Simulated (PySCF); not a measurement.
**C2H7F3OSi2: density, localisation and related maps**

Input

```
{"job": {"kind": "nmr", "xc": "PBE0", "basis": "pcSseg-1"}, "charge": 0, "multiplicity": 1}
F      2.232726    -1.386174     0.051291
C      2.041704    -0.090340    -0.287961
F      2.037341    -0.095874    -1.641197
F      3.144461     0.559044     0.080627
O      0.992781     0.456070     0.249762
C     -0.293284    -0.196414    -0.089160
Si    -0.990007    -0.759071     1.602655
Si    -1.245148     1.094058    -1.134618
H     -0.074209    -1.073100    -0.701939
H     -1.138157     0.436464     2.427209
H     -2.273122    -1.409942     1.339510
H     -0.038216    -1.691680     2.203246
H     -1.393638     2.290174    -0.310930
H     -2.536206     0.493909    -1.469665
H     -0.471439     1.380865    -2.340741
```

Command:

```sh
OMP_NUM_THREADS=1 python probes_run.py task.json out
```

Geometry: GFN2-xTB.

All numbers below come from PySCF, PBE0/pcSseg-1, SCF density, gas phase, non-relativistic.

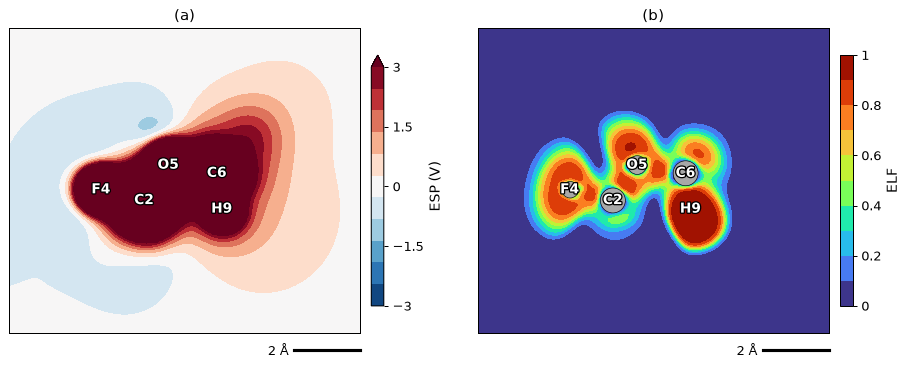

Figure 1. (a) electrostatic potential; (b) ELF on the plane of atoms O5, C6 and H9. Grey discs cover the atomic cores in the ELF map.

What does the map show?

Answer.
- The plane passes through C, F, O and H nuclei.
- C–O (1.30 Å): the ELF peaks at about 0.90 between the atoms (a polar covalent bond).
- C–F (1.33 Å): the ELF peaks at about 0.85 between the atoms; a shared but strongly polarised pair.
- C–H (1.09 Å): the ELF climbs to about 1 towards the hydrogen, as it does in any bond to H (a covalent bond by its length).
- C–O (1.48 Å): the ELF peaks at about 0.85 between the atoms (a shared but strongly polarised pair).
- The ELF also peaks beside F4 and O5, away from the bonds: lone-pair regions.
- In this plane, outside the dense part of the molecule, the potential is most negative (−0.9 V) near O5.

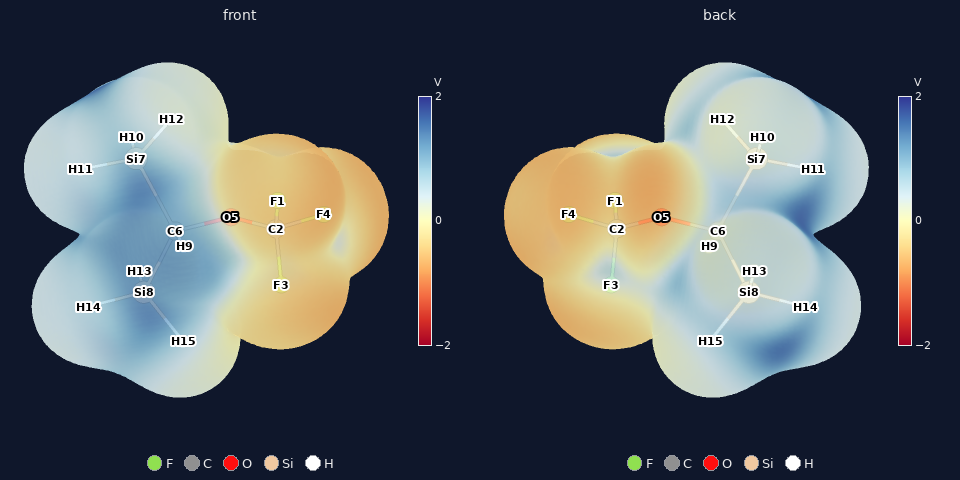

Figure 2. The molecular electrostatic potential painted on the density surface at 0.002 e/bohr³, seen from the front and from behind; red is negative and blue positive.

Describe the electrostatic potential map.

Answer. The most negative region (about −0.8 V, or −18 kcal/mol for a unit charge) lies over O5, the most positive (about +1.6 V, or +37 kcal/mol for a unit charge) over Si7 and Si8.

How polar is the molecule by this calculation?

Answer. Its dipole moment is 2.71 D.

The PBE0/pcSseg-1 NMR shielding run behind this (15 atoms in its input) took 66 s (wall time) on one thread of Arm Neoverse N1, with a peak memory of 0.83 GiB. The host was shared with other jobs, which can slow a run.
